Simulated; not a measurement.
# The band structure of honeycomb SiC 5 layers in an electric field

Honeycomb SiC 5 layers, with a = 3.142 Å in the plane. A PBE calculation by the program (a plane-wave cutoff of 420 eV and 18 × 18 × 1 k-points). The field stands at right angles to the layer. Each panel has its zero at its own valence-band top.

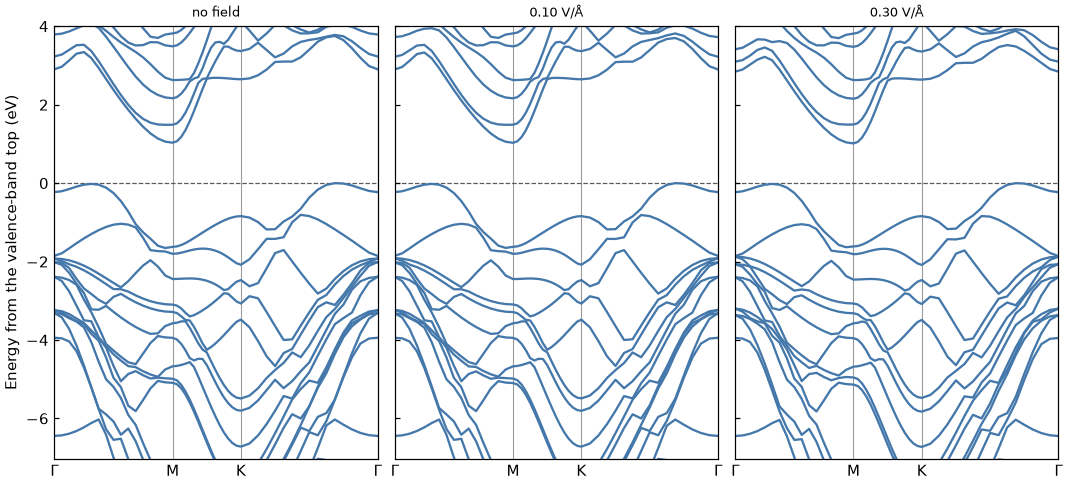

```
   field  gap on the path (eV)  smallest vertical gap (eV)                                     valence top  conduction bottom
no field                  1.03                        2.57  between Γ and K (about 31 % of the way from Γ)                  M
0.10 V/Å                  1.03                        2.57  between Γ and K (about 31 % of the way from Γ)                  M
0.30 V/Å                  1.01                        2.53  between Γ and K (about 31 % of the way from Γ)                  M
```

The gap on this path changes by less than 0.02 eV. PBE as a rule gives too small a gap, so the measured one is probably larger.

Run times and hardware (PBE-D3(BJ), SiC, 10 atoms, k-mesh 18×18×1, cutoff 420 eV), all on 2 threads of Arm Neoverse V2, shared host:

| run | runs | wall time |
| --- | --- | --- |
| SCF, bands and DOS | 1 | 25 s |
| SCF and bands | 2 | 28 to 29 s each |
